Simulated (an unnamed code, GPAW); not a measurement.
# KZnCl3 (model structure): optical spectrum from first principles

Aim: the dielectric function of KZnCl3 (model structure), and the optical constants that follow from it. The cell was made here by substitution or stacking, whether or not such a phase is known. It was built so: All F replaced by Cl and Hg replaced by Zn in the Cmmm structure of KHgF3. The cell is first relaxed with the unnamed code.

Program: GPAW 26.7.0. Level of theory: DFT, revPBE, plane-wave PAW (GPAW data sets), scalar-relativistic, RPA, optical limit. Results are calculated unless marked as measured.

## Step 1: Starting point

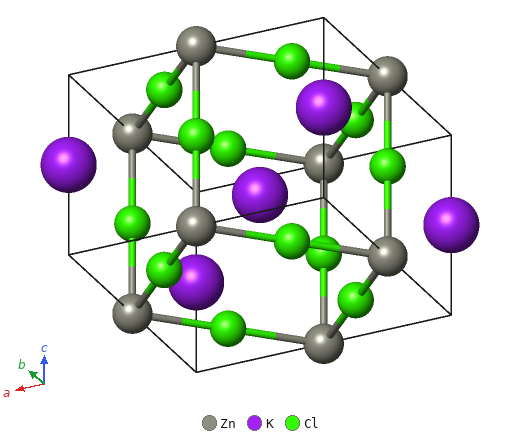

The cell as given, from a free direction (zinc grey, potassium purple, chlorine green). This picture shows the conventional cell, with its axes. Some periodic images of atoms are drawn too.

## Step 2: Relaxation

The structure was built or cut out here, so it is relaxed before any spectrum is computed.

This step: DFT, revPBE, plane-wave PAW, default files, scalar-relativistic, relaxation (unnamed code).

input.yaml reads:

```yaml
crystal:
  lattice:
    - [3.78922925, -3.83812253, 0.0]
    - [3.78922925, 3.83812253, 0.0]
    - [0.0, 0.0, 5.38437253]
  atoms:
    - { symbol: Zn, position: [0.5, 0.5, 0.0] }
    - { symbol: K, position: [0.0, 0.0, 0.5] }
    - { symbol: Cl, position: [0.0, 0.5, 0.0] }
    - { symbol: Cl, position: [0.5, 0.0, 0.0] }
    - { symbol: Cl, position: [0.5, 0.5, 0.5] }
kpoints:
  mp_grid: { grid: [4, 4, 4] }
scf:
  occupations: { method: fermi_dirac, width: 0.05 }
hamiltonian:
  xc: revpbe
output:
  forces: true
  stress: true
relax:
  f_tol: 0.02
  max_steps: 50
  cell: {}
```

Launch:

```
$ dft run input.yaml --threads 1 --pin off --max-ram 4096MiB --backend cpu --events-out ev --progress --plain --runs-dir out
```

Numbers of over 12 decimals in the logs are rounded to 6 here.

The log of the run:

```text
Engine: dft, aarch64-unknown-linux-gnu
Pseudopotentials: kind: paw
Pseudopotential: Zn, paw, valence charge 12, recommended cutoff 420 eV (normal), Zn.paw
Pseudopotential: K, paw, valence charge 9, recommended cutoff 420 eV (normal), K.paw
Pseudopotential: Cl, paw, valence charge 7, recommended cutoff 420 eV (normal), Cl.paw
Functional definition: revPBE
  parameter kappa = 1.245
  parameter beta = 0.066725
  exchange = pbe_x(kappa = kappa, mu = beta*pi^2/3)
  correlation = pbe_c(beta = beta)
Crystal: 5 atoms, lattice volume = 156.616 Å³
Basis set: ecut = 420 eV, 3021 PW (Γ), exchange–correlation on 80×80×72 points (8 copies of the dense FFT grid, shifted against one another)
Bands: 26, of which v1, the nominal top of the filled ones, is band 21 counted from 1 (20 counted from 0)
Symmetry: 8 space group operations
Space group: Cmmm (ITA 65), of the structure as read, at distance tolerance 5.4e-5 Å
k-points: 21 of 64
Non-local potential: Zn, projectors of the file, l = 0: 2, l = 1: 2, l = 2: 3, l = 3: 1
Non-local potential: K, projectors of the file, l = 0: 3, l = 1: 2, l = 2: 2
Non-local potential: Cl, projectors of the file, l = 0: 2, l = 1: 2, l = 2: 2
PAW form: soft (Blöchl's): semilocal exchange-correlation on the pseudo side does not see the compensation charge
PAW frozen core: Zn, regenerated for the run's functional, and the local potential with it (the file was generated under x = pbe(κ = 0.804, μ = 0.219515), c = pbe(β = 0.066725))
PAW frozen core: K, regenerated for the run's functional, and the local potential with it (the file was generated under x = pbe(κ = 0.804, μ = 0.219515), c = pbe(β = 0.066725))
PAW frozen core: Cl, regenerated for the run's functional, and the local potential with it (the file was generated under x = pbe(κ = 0.804, μ = 0.219515), c = pbe(β = 0.066725))
PAW one-centre angular grid: Zn, 590 points (default); XC on 64 Gauss nodes
PAW one-centre angular grid: K, 110 points (default); XC on 64 Gauss nodes
PAW one-centre angular grid: Cl, 110 points (default); XC on 64 Gauss nodes
Initial density: superposition of atomic densities (neutral atoms: chi_scale 0, normalization atom), corrected by the library's trained network
Initial wavefunctions: pseudopotential atomic-orbital guess
Functional: x = revpbe(κ = 1.245, μ = 0.219515), c = pbe(β = 0.066725)
SCF iter   1: F=—  HF=-8116.941472 eV  |F-HF|=—  |Δ(HF+E_count)|=         —  Δρ=3.35e-3  dr2=1.41e-2  ethr=1.77e-3  ⟨swp⟩=8.8  Hψ=2722  notcnv=0
preconditioner: auto → Resta (q_TF=auto, 2.191 Å⁻¹)  ε∞=3.4  [insulator: Δε(μ)=0.853 eV  Ē_g=12.207 eV  σ=0.050 eV  W_gap=1.00  n_scr=26 (ndim 8)  ℏωp=18.8 eV  f_vac=0.120  D(μ)=0.00/eV (n_scr^D=0)  ε∞_Penn≈3.4]
SCF iter   2: F=—  HF=-8116.937827 eV  |F-HF|=—  |Δ(HF+E_count)|=   3.64e-3  Δρ=1.16e-3  dr2=2.16e-3  ethr=3.36e-5  ⟨swp⟩=2.3  Hψ=978  notcnv=0  defer=1
SCF iter   3: F=—  HF=-8116.937597 eV  |F-HF|=—  |Δ(HF+E_count)|=   2.31e-4  Δρ=8.59e-4  dr2=6.37e-4  ethr=5.13e-6  ⟨swp⟩=2.0  Hψ=725  notcnv=0  defer=2
SCF iter   4: F=—  HF=-8116.937465 eV  |F-HF|=—  |Δ(HF+E_count)|=   1.32e-4  Δρ=1.84e-4  dr2=4.95e-5  ethr=1.52e-6  ⟨swp⟩=2.0  Hψ=631  notcnv=0  defer=1
SCF iter   5: F=—  HF=-8116.937488 eV  |F-HF|=—  |Δ(HF+E_count)|=   2.33e-5  Δρ=5.24e-5  dr2=5.16e-6  ethr=1.18e-7  ⟨swp⟩=2.5  Hψ=851  notcnv=0  defer=1
SCF iter   6: F=—  HF=-8116.937497 eV  |F-HF|=—  |Δ(HF+E_count)|=   8.46e-6  Δρ=1.18e-5  dr2=2.52e-7  ethr=1.23e-8  ⟨swp⟩=2.0  Hψ=946  notcnv=0  defer=1
SCF iter   7: F=-8116.937497 eV  HF=-8116.937497 eV  |F-HF|=2.36e-8  |Δ(HF+E_count)|=   1.42e-7  Δρ=3.81e-6  dr2=3.22e-8  ethr=2.38e-10  ⟨swp⟩=4.0  Hψ=1868  notcnv=0
SCF 1 converged in 7 iterations: F = -8116.937497 eV  dr2 = 3.22e-8
  greatest PAW one-centre occupation: 0.988 electrons in one spin orbital (limit 2), on the Zn atom at site 0 (counted from 0), in its partial waves of l = 2
relax step   1: F+E_penalty+E_count = -8116.93749705 eV  Δ(F+E_penalty+E_count) = +0.000e0 eV  max|allowed force component| = 1.010e-29 eV/Å  Δτ_max = 0.0000 Å  P = -3.776 GPa  Ω = 156.616 Å³  (7 SCF iters, dr2 threshold 1.00e-7 eV, accepted)
Crystal: 5 atoms, lattice volume = 142.543 Å³
Basis set: ecut = 420 eV, 2789 PW (Γ), exchange–correlation on 80×80×72 points (8 copies of the dense FFT grid, shifted against one another)
Initial density: handed on by an earlier stage of this run
Initial wavefunctions: those handed on with the density
iter 1 solved again at ethr=7.31e-5 eV; its pass at ethr=3.10e-3 eV (dr2=3.07e-2 eV) is discarded
SCF iter   1: F=—  HF=-8117.233483 eV  |F-HF|=—  |Δ(HF+E_count)|=         —  Δρ=3.84e-3  dr2=3.05e-2  ethr=7.31e-5  ⟨swp⟩=1.0  Hψ=2957  notcnv=0
preconditioner: auto → Resta (q_TF=auto, 2.226 Å⁻¹)  ε∞=3.5  [insulator: Δε(μ)=0.992 eV  Ē_g=12.541 eV  σ=0.050 eV  W_gap=1.00  n_scr=26 (ndim 8)  ℏωp=19.7 eV  f_vac=0.082  D(μ)=0.00/eV (n_scr^D=0)  ε∞_Penn≈3.5]
SCF iter   2: F=—  HF=-8117.223116 eV  |F-HF|=—  |Δ(HF+E_count)|=   1.04e-2  Δρ=1.48e-3  dr2=5.36e-3  ethr=7.27e-5  ⟨swp⟩=2.0  Hψ=945  notcnv=0
SCF iter   3: F=—  HF=-8117.220818 eV  |F-HF|=—  |Δ(HF+E_count)|=   2.30e-3  Δρ=9.32e-4  dr2=2.43e-3  ethr=1.28e-5  ⟨swp⟩=2.0  Hψ=819  notcnv=0  defer=2
SCF iter   4: F=—  HF=-8117.219975 eV  |F-HF|=—  |Δ(HF+E_count)|=   8.42e-4  Δρ=4.39e-4  dr2=3.66e-4  ethr=5.78e-6  ⟨swp⟩=2.3  Hψ=903  notcnv=0  defer=2
SCF iter   5: F=—  HF=-8117.219932 eV  |F-HF|=—  |Δ(HF+E_count)|=   4.31e-5  Δρ=8.58e-5  dr2=1.50e-5  ethr=8.71e-7  ⟨swp⟩=2.0  Hψ=818  notcnv=0  defer=2
SCF iter   6: F=—  HF=-8117.219942 eV  |F-HF|=—  |Δ(HF+E_count)|=   9.32e-6  Δρ=3.18e-5  dr2=8.55e-7  ethr=3.56e-8  ⟨swp⟩=2.0  Hψ=884  notcnv=0  defer=3
SCF iter   7: F=-8117.219944 eV  HF=-8117.219944 eV  |F-HF|=6.60e-8  |Δ(HF+E_count)|=   2.22e-6  Δρ=5.63e-6  dr2=3.40e-8  ethr=1.19e-9  ⟨swp⟩=4.0  Hψ=1926  notcnv=0
SCF 2 converged in 7 iterations: F = -8117.219944 eV  dr2 = 3.40e-8
relax step   2: F+E_penalty+E_count = -8117.21994399 eV  Δ(F+E_penalty+E_count) = -2.824e-1 eV  max|allowed force component| = 1.049e-29 eV/Å  Δτ_max = 0.0000 Å  P = -2.455 GPa  Ω = 142.543 Å³  energy of the carried Pulay correction = +1.700e-3 eV  (7 SCF iters, dr2 threshold 5.00e-7 eV, accepted)
Crystal: 5 atoms, lattice volume = 123.872 Å³
Basis set: ecut = 420 eV, 2469 PW (Γ), exchange–correlation on 80×80×72 points (8 copies of the dense FFT grid, shifted against one another)
iter 1 solved again at ethr=1.37e-4 eV; its pass at ethr=3.10e-3 eV (dr2=5.74e-2 eV) is discarded
SCF iter   1: F=—  HF=-8117.345593 eV  |F-HF|=—  |Δ(HF+E_count)|=         —  Δρ=5.62e-3  dr2=5.59e-2  ethr=1.37e-4  ⟨swp⟩=1.1  Hψ=3026  notcnv=0
preconditioner: auto → Resta (q_TF=auto, 2.278 Å⁻¹)  ε∞=3.6  [insulator: Δε(μ)=1.437 eV  Ē_g=13.027 eV  σ=0.050 eV  W_gap=1.00  n_scr=26 (ndim 8)  ℏωp=21.1 eV  f_vac=0.042  D(μ)=0.00/eV (n_scr^D=0)  ε∞_Penn≈3.6]
SCF iter   2: F=—  HF=-8117.326345 eV  |F-HF|=—  |Δ(HF+E_count)|=   1.92e-2  Δρ=2.36e-3  dr2=1.07e-2  ethr=1.33e-4  ⟨swp⟩=2.7  Hψ=969  notcnv=0
SCF iter   3: F=—  HF=-8117.322089 eV  |F-HF|=—  |Δ(HF+E_count)|=   4.26e-3  Δρ=1.40e-3  dr2=4.63e-3  ethr=2.55e-5  ⟨swp⟩=2.0  Hψ=1001  notcnv=0  defer=13
SCF iter   4: F=—  HF=-8117.320661 eV  |F-HF|=—  |Δ(HF+E_count)|=   1.43e-3  Δρ=6.87e-4  dr2=6.26e-4  ethr=1.10e-5  ⟨swp⟩=2.0  Hψ=925  notcnv=0  defer=13
SCF iter   5: F=—  HF=-8117.320654 eV  |F-HF|=—  |Δ(HF+E_count)|=   6.51e-6  Δρ=1.13e-4  dr2=1.96e-5  ethr=1.49e-6  ⟨swp⟩=2.6  Hψ=1007  notcnv=0  defer=13
SCF iter   6: F=—  HF=-8117.320646 eV  |F-HF|=—  |Δ(HF+E_count)|=   8.19e-6  Δρ=4.63e-5  dr2=1.46e-6  ethr=4.66e-8  ⟨swp⟩=2.0  Hψ=886  notcnv=0  defer=15
SCF iter   7: F=-8117.320649 eV  HF=-8117.320649 eV  |F-HF|=1.08e-7  |Δ(HF+E_count)|=   3.46e-6  Δρ=6.60e-6  dr2=4.48e-8  ethr=1.19e-9  ⟨swp⟩=4.1  Hψ=1932  notcnv=0
SCF 3 converged in 7 iterations: F = -8117.320649 eV  dr2 = 4.48e-8
  greatest PAW one-centre occupation: 0.988 electrons in one spin orbital (limit 2), on the K atom at site 1 (counted from 0), in its partial waves of l = 0
relax step   3: F+E_penalty+E_count = -8117.32064947 eV  Δ(F+E_penalty+E_count) = -1.007e-1 eV  max|allowed force component| = 9.861e-30 eV/Å  Δτ_max = 0.0000 Å  P = +1.289 GPa  Ω = 123.872 Å³  energy of the carried Pulay correction = +4.220e-3 eV  (7 SCF iters, dr2 threshold 5.00e-7 eV, accepted)
[...]
relax step   4: F+E_penalty+E_count = -8117.33856297 eV  Δ(F+E_penalty+E_count) = -1.791e-2 eV  max|allowed force component| = 9.466e-30 eV/Å  Δτ_max = 0.0000 Å  P = -0.120 GPa  Ω = 129.236 Å³  energy of the carried Pulay correction = +3.462e-3 eV  (6 SCF iters, dr2 threshold 5.00e-7 eV, accepted)
[...]
relax step   5: F+E_penalty+E_count = -8117.33882194 eV  Δ(F+E_penalty+E_count) = -2.590e-4 eV  max|allowed force component| = 9.782e-30 eV/Å  Δτ_max = 0.0000 Å  P = -0.004 GPa  Ω = 128.747 Å³  energy of the carried Pulay correction = +3.530e-3 eV  (5 SCF iters, dr2 threshold 4.05e-8 eV, accepted)
Basis set: ecut = 420 eV, 2517 PW (Γ), exchange–correlation on 72×72×72 points (8 copies of the dense FFT grid, shifted against one another)
Initial wavefunctions: pseudopotential atomic-orbital guess (no wavefunctions were taken with the density)
iter 1 solved again at ethr=1.73e-7 eV; its pass at ethr=3.10e-3 eV (dr2=7.27e-5 eV) is discarded
SCF iter   1: F=—  HF=-8117.335478 eV  |F-HF|=—  |Δ(HF+E_count)|=         —  Δρ=1.87e-4  dr2=1.43e-5  ethr=1.73e-7  ⟨swp⟩=3.0  Hψ=4234  notcnv=0
preconditioner: auto → Resta (q_TF=auto, 2.264 Å⁻¹)  ε∞=3.6  [insulator: Δε(μ)=1.423 eV  Ē_g=12.841 eV  σ=0.050 eV  W_gap=1.00  n_scr=26 (ndim 8)  ℏωp=20.7 eV  f_vac=0.056  D(μ)=0.00/eV (n_scr^D=0)  ε∞_Penn≈3.6]
SCF iter   2: F=—  HF=-8117.335480 eV  |F-HF|=—  |Δ(HF+E_count)|=   1.93e-6  Δρ=2.55e-4  dr2=4.03e-5  ethr=3.40e-8  ⟨swp⟩=2.0  Hψ=811  notcnv=0
SCF iter   3: F=—  HF=-8117.335467 eV  |F-HF|=—  |Δ(HF+E_count)|=   1.31e-5  Δρ=4.53e-5  dr2=1.01e-6  ethr=3.40e-8  ⟨swp⟩=2.0  Hψ=767  notcnv=0
SCF iter   4: F=—  HF=-8117.335468 eV  |F-HF|=—  |Δ(HF+E_count)|=   9.06e-7  Δρ=5.96e-6  dr2=9.46e-9  ethr=2.40e-9  ⟨swp⟩=2.1  Hψ=829  notcnv=0
SCF iter   5: F=—  HF=-8117.335468 eV  |F-HF|=—  |Δ(HF+E_count)|=   1.26e-7  Δρ=1.03e-6  dr2=4.15e-10  ethr=2.25e-11  ⟨swp⟩=2.1  Hψ=951  notcnv=0
SCF iter   6: F=-8117.335468 eV  HF=-8117.335468 eV  |F-HF|=3.91e-11  |Δ(HF+E_count)|=   1.91e-9  Δρ=1.99e-7  dr2=4.39e-11  ethr=1.00e-12  ⟨swp⟩=5.0  Hψ=2084  notcnv=0
SCF 6 converged in 6 iterations: F = -8117.335468 eV  dr2 = 4.39e-11
relax step   6: F+E_penalty+E_count = -8117.33546825 eV  Δ(F+E_penalty+E_count) = +3.354e-3 eV  max|allowed force component| = 2.067e-29 eV/Å  Δτ_max = 0.0000 Å  P = -0.009 GPa  Ω = 128.747 Å³  stress off target by 1.10e-2 GPa  SCF on the basis re-selected at this cell (its energy is not comparable with the rows above)  (6 SCF iters)
basis re-selected at this cell: Δ(F+E_penalty+E_count) = +3.354e-3 eV, ΔP = -0.005 GPa vs the last step (what re-selecting the basis moved, of the pressure what is left beyond the Pulay correction that the steps carried, after the strain that the cell walked since its last selection, with what the two solves' SCF thresholds leave and, on support functions, any second-order correction that the steps lacked; it is no measure of the basis error at this ecutwfc). The dense FFT grid was sized anew with the basis: this SCF ran on 36×36×36 points, the steps before it on 40×40×36, so part of this shift can come from that change (see relax.cell in the input reference). [rest of the remark cut]
SCF converged after 6 iterations
Free energy (F): -8117.335468 eV
Harris-Foulkes:  -8117.335468 eV  (|F-HF|=3.91e-11)
Internal energy: -8117.335468 eV  (E = F + TS)
E sigma→0 (E₀):  -8117.335468 eV
Entropy (-TS):   -0.000000 eV (-0.000 meV/atom)
Fermi energy:    3.048968 eV
--- Per-component energies (eV) ---
  E_band       = -184.628356
  E_kinetic    = 867.009529
  E_local      = -3478.789502  (includes V_loc(G=0)·N_el)
  E_nonlocal   = 715.962188
  E_hartree    = 1358.531389
  E_xc         = -593.800946
  E_vxc        = -580.800360  (∫ρ·V_xc dr)
  E_paw        = -4607.022610  (= ΣΔE_a)
  E_vpaw       = -425.072795  (= ΣTr[D̂ρ^β])
  E_aug_tail   = -0.000104  (compensation charges beyond the density's cutoff)
  E_ewald      = -2379.038961
  E_core_change = -0.186451  (= ΣΔE_core)
  E_smearing   = -0.000000  (= −TS)
  E_closure    = -0.000000  (closes the sum)
  Σ components = -8117.335468   (vs F -8117.335468, Δ=0.00e0)
--- Forces (eV/Å), atoms counted from 1 ---
  atom   1  Zn     0.00000000    -0.00000000     0.00000000
  atom   2  K      0.00000000    -0.00000000     0.00000000
  atom   3  Cl     0.00000000     0.00000000     0.00000000
  atom   4  Cl     0.00000000     0.00000000     0.00000000
  atom   5  Cl    -0.00000000     0.00000000     0.00000000
  max |Σ_I F_I| component: 2.29e-29 eV/Å
--- Stress (GPa, compression-positive) ---
       -0.011036       0.000000      -0.000000
        0.000000      -0.010352      -0.000000
       -0.000000      -0.000000      -0.006926
  P = ⅓ Tr σ = -0.0094 GPa (-0.094 kbar)
--- Relaxed structure (5 steps of the walk, 5 accepted, 1 SCFs on fresh bases) ---
  F+E_penalty+E_count = -8117.33546825 eV   max|allowed force component| = 2.067e-29 eV/Å   (the final SCF, on the basis selected at the relaxed cell)
  cell:  # Å, volume = 128.7470 Å³
    - [3.570735, -3.570664, 0.0]
    - [3.570735, 3.570664, 0.0]
    - [0.0, 0.0, 5.048945]
  atoms:
    - { symbol: Zn, position: [0.5, 0.5, 0.0] }
    - { symbol: K, position: [0, 0, 0.500000] }
    - { symbol: Cl, position: [5.551115123125783e-17, 0.500000, 0.0] }
    - { symbol: Cl, position: [0.500000, 5.551115123125783e-17, 0.0] }
    - { symbol: Cl, position: [0.5, 0.5, 0.500000] }
```

Run time: 23 s. Hardware: 1 thread of Arm Neoverse V2, shared host; peak memory 0.41 GiB.

Step by step:

```tsv
step	energy less that of the first step (eV)	largest force component (eV/Å)	pressure (GPa)	volume (Å³)
1	0.0000	0.0000	-3.78	156.62
2	-0.2824	0.0000	-2.45	142.54
3	-0.3832	0.0000	1.29	123.87
4	-0.4011	0.0000	-0.12	129.24
5	-0.4013	0.0000	0.00	128.75
6*	-0.3980	0.0000	-0.01	128.75
```

Relaxation steps marked * repeat the geometry before them on a plane-wave basis chosen anew for their cell, so energy and pressure can jump there.

Forces are held to the 8 operations that the run works with; a distortion that breaks them can't arise in this run.

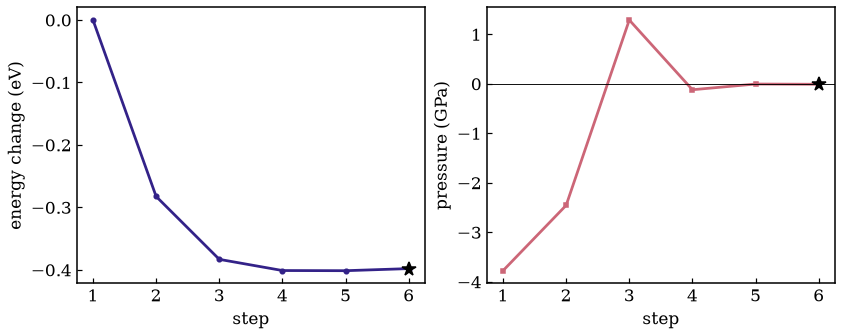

Energy and pressure along the relaxation. Stars mark steps on a basis chosen anew.

```tsv
cell as run	before	after	change
a (Å)	5.393	5.050	-6.4 %
b (Å)	5.393	5.050	-6.4 %
c (Å)	5.384	5.049	-6.2 %
γ (°)	90.73	90.00	-0.8 %
volume (Å³/atom)	31.32	25.75	-17.8 %
```

The relaxed structure:

```
Zn K Cl
1.0
     3.57073   -3.57066    0.00000
     3.57073    3.57066    0.00000
     0.00000    0.00000    5.04894
Zn K Cl
1 1 3
Direct
  0.50000 0.50000 0.00000
  0.00000 0.00000 0.50000
  0.00000 0.50000 0.00000
  0.50000 0.00000 0.00000
  0.50000 0.50000 0.50000
```

The relaxation ends with a pressure of -0.01 GPa.

[end of part 1 of 2]

[Machine, clock and banner lines and Python warnings are left out of the logs.]

[Logs are printed without paths, hosts, clocks, repeated set-up lines and the standing remarks that a program may print on its own settings, such as how far it seeks lower states.]

[Hosts, paths, dates, database ids (printed as entryN), source tags and the programs' standing remarks are cut or masked in the printed files.]
